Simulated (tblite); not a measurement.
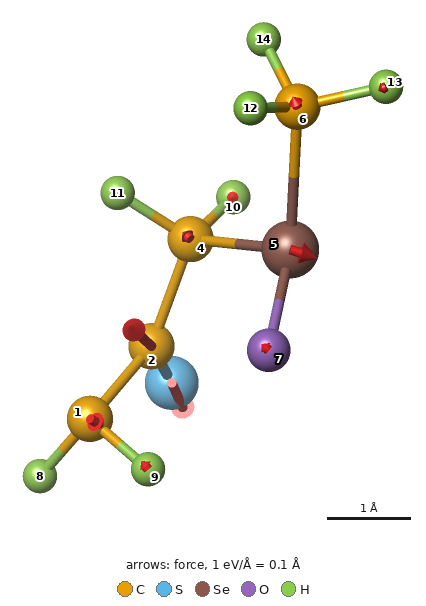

Starting geometry of C₄H₇OSSe (multiplicity 2) with the computed forces as red arrows. A ball-and-stick model, seen from a free direction.

Method: GFN2-xTB geometry optimisation, gas phase (tblite 0.8.0). 

**What follows when this structure is relaxed?**

It isn't relaxed: the largest force vector, on a C atom, is 12.45 eV/Å. The final displacements have little in common with the starting forces (cosine between the two patterns 0.01). The atom that moves furthest after the best rigid fit is an H atom (2.06 Å). By element the largest moves are H 2.06 Å, S 1.54 Å, O 0.77 Å, C 0.59 Å, Se 0.56 Å. Some distances before and after: S–Se 4.007 → 2.887 Å, C–S 1.456 → 1.729 Å, C–C 1.506 → 1.338 Å, C–Se 1.923 → 1.990 Å. Among the angles between lasting bonds that change: C–C–H 107.0° → 121.1°, C–Se–C 108.3° → 95.5°, C–Se–O 115.7° → 103.9°. Among other motions, groups turn about C–C by about 80°, C–Se by about 35°, C–Se by about 25°. The energy falls by 69.1 kcal/mol in 143 geometry steps. Cost: 0.92 s on 1 thread of Arm Neoverse V2 (shared host).
